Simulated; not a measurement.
## Ti2NF2 monolayer: vibrational entropy S against temperature, fitted and tested on a withheld row

System: Ti2NF2 monolayer, 1 N, 2 Ti and 2 F in the cell. Cell as run: a = 3.015, b = 3.015, c = 33.200 Å, angles 90.0, 90.0, 120.0°, 5 atoms. From the study “Ti2NF2 monolayer: from the cell to its phonons”.

Method: DFT PBEsol, scalar-relativistic, plane waves, PAW. Settings shared by all rows: cutoff 420 eV, 20×20×1 k-mesh, 4×4×1 q-mesh, Methfessel-Paxton occupations, smearing width 0.15 eV. This run has no spin polarisation, although Ti can carry a moment. Values taken over the cell's volume include its vacuum. The program's warnings: symmetry narrowed by fft grid. The phonon runs are without spin polarisation, although the cell has an odd electron count. In a sheet or slab the interpolated bending branch near Γ is rough, since the rotational sum rule isn't imposed. The starting cell was built on a prototype and not taken from a measurement. These are harmonic frequencies at zero temperature: anharmonic shifts, linewidths and thermal expansion are left out.

Harmonic thermodynamic functions per atom, from the density of states. Interpolated from a 4×4×1 q mesh.

Computed values, one withheld:

```tsv
temperature (K)	vibrational entropy S (J/mol-atom/K)
0	0.00
100	3.32
200	11.22
300	18.37
400	24.29
500	29.22
600	33.40
700	?
800	40.21
900	43.04
1000	45.60
```

**Question.** Choose a law, fit it, and give the withheld vibrational entropy S (temperature = 700 K).

**Law.** At high temperature the harmonic entropy is S = 3R [ln(T/θ₀) + 1] + b/T², with kθ₀ the geometric mean of ħω, so S − 3R ln T is a straight line in 1/T² (3R = 24.943 J/(mol K), T in K). Only rows from 300 K up are used. In symbols, S − 3R ln T = c0 + c1 (10⁴/T²), with vibrational entropy S in J/mol-atom/K.

**Fit.** Least squares on 7 rows: the means are 0.0399084 for 10⁴/T² and -125.84 for S − 3R ln T; the sums about the means are Sxx = 0.00797109 and Sxy = 0.221727. So c1 = Sxy/Sxx = 27.8164 and c0 = -125.84 − c1 × 0.0399084 = -126.95.

```tsv
temperature (K)	10⁴/T²	S − 3R ln T	computed	fit	computed − fit
300	0.11111	-123.9017	18.37	18.412	-0.042
400	0.0625	-125.1575	24.29	24.236	0.054
500	0.04	-125.7935	29.22	29.176	0.044
600	0.027778	-126.1612	33.40	33.384	0.016
800	0.015625	-126.5269	40.21	40.222	-0.012
900	0.012346	-126.6349	43.04	43.068	-0.028
1000	0.01	-126.7029	45.60	45.631	-0.031
```

The intercept is 3R (1 − ln θ₀), so θ₀ = exp(1 − c0/3R) = 441 K, or 307 cm⁻¹.

**Prediction.** At temperature = 700 K, 10⁴/T² = 0.020408, the fit gives S − 3R ln T = -126.3823, so the law predicts 37.024 J/mol-atom/K. The computed value is 37.02 J/mol-atom/K, within one unit of its last digit of the prediction. The row lies between fitted rows, so this is an interpolation.

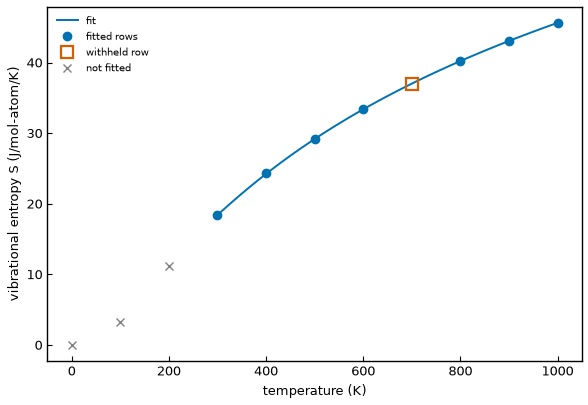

The rows, the fitted law and the withheld row.

Run time: 17 min on 8 threads of Arm Neoverse V2, shared host (DFPT phonons, PBEsol, Ti2NF2, 5 atoms, k-mesh 20×20×1, cutoff 420 eV, q-mesh 4×4×1).

[Logs are printed without paths, hosts, clocks, repeated set-up lines and the standing remarks that a program may print on its own settings, such as how far it seeks lower states.]

[Hosts, paths, dates, database ids (printed as entryN), source tags and the programs' standing remarks are cut or masked in the printed files.]
